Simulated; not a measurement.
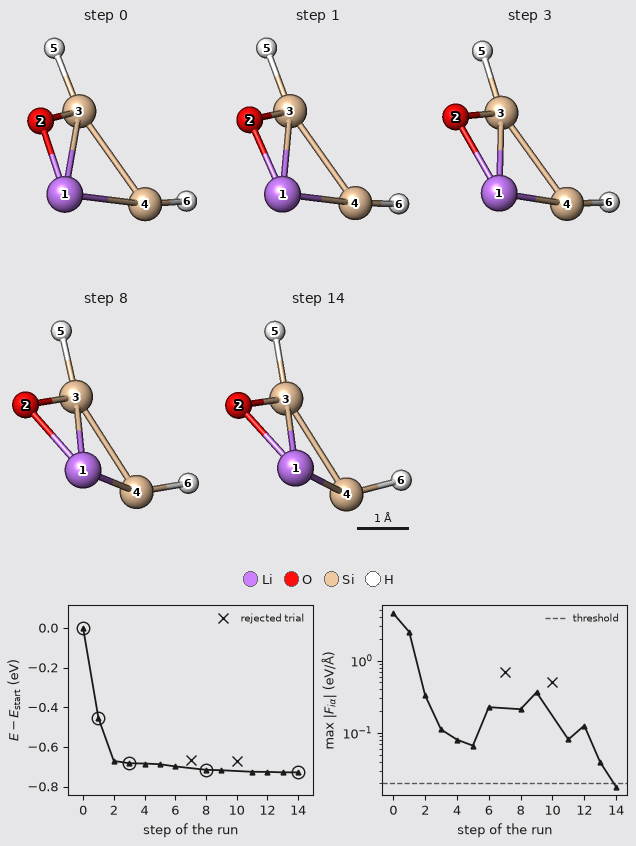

Frames of a relaxation of LiSi$_{2}$H$_{2}$O (multiplicity 2), marked on the history of the run. The picture is a ball-and-stick view, seen from a free direction.

The run prepares the start of a later molecular dynamics calculation, from a guessed geometry.

Level of theory: UKS BLYP-D4/STO-3G.

Input
```yaml
crystal:
  periodic: [false, false, false]
  atoms:
    - { symbol: Li, position_ang: [-0.97056, -1.89977, 0.64304] }
    - { symbol: O, position_ang: [0.69106, -1.35924, 0.44057] }
    - { symbol: Si, position_ang: [0.81265, 0.12164, -0.05103] }
    - { symbol: Si, position_ang: [-1.37174, 0.63706, -0.18345] }
    - { symbol: H, position_ang: [2.2494, 0.44084, -0.18015] }
    - { symbol: H, position_ang: [-1.41081, 2.05948, -0.66897] }
magnetization:
  spin_polarized: true
  initial_magnetization: 1
basis:
  gaussian: { orbitals: STO-3G }
hamiltonian:
  xc: blyp
  dispersion: d4
relax:
  f_tol: 0.02
  max_steps: 40
```

Command:
```bash
dft run input.yaml --threads 1 --pin off --max-ram 2048MiB --backend cpu --events-out ev --progress --plain --runs-dir out
```

**Describe the path.**

After 12 accepted moves (14 points after the start) the energy has fallen by 0.728 eV. Largest force component: 4.5 eV/Å at the start, 0.018 eV/Å at the end. The line search rejected the trial steps at points 7, 10 of the run, counted from 0. Li1 moves most after the best rigid fit: 0.47 Å. By element the largest moves are Li 0.47 Å, O 0.29 Å, Si 0.27 Å, H 0.21 Å. Among the contacts that change: Li1–Si3 2.783 → 2.400 Å, Li1–Si4 2.698 → 2.338 Å, O2–Si3 1.565 → 1.670 Å, Si4–H6 1.504 → 1.481 Å. Bond angles that change, for instance: Li1–O2–Si3 113.6° → 88.4°, Li1–Si4–H6 172.9° → 147.9°, O2–Li1–Si4 79.4° → 97.9°. From step 0 to 1: Li1 moves most (0.20 Å), energy −0.455 eV. From step 1 to 3: Li1 moves most (0.17 Å), energy −0.228 eV. From step 3 to 8: Li1 moves most (0.22 Å), energy −0.033 eV. From step 8 to 14: Si4 moves most (0.08 Å), energy −0.013 eV.

```tsv
step	E − E(0), eV	largest force component, eV/Å	note
0	0.0000	4.5190	
1	-0.4549	2.5042	
2	-0.6710	0.3311	
3	-0.6824	0.1115	
4	-0.6840	0.0807	
5	-0.6875	0.0666	
6	-0.6984	0.2273	
7	-0.6639	0.6946	rejected
8	-0.7157	0.2128	
9	-0.7178	0.3649	
10	-0.6696	0.5141	rejected
11	-0.7255	0.0810	
12	-0.7261	0.1264	
13	-0.7283	0.0392	
14	-0.7284	0.0179
```

Limits of the set-up: STO-3G is a minimal basis, so the numbers are rough.

The BLYP-D4/STO-3G relaxation behind this (6 atoms in its input) took 37 s of wall time on one thread of Intel Xeon Platinum 8175M (Skylake/Cascade Lake), with a peak memory of 0.16 GiB. The host was shared, and the program was a development build.
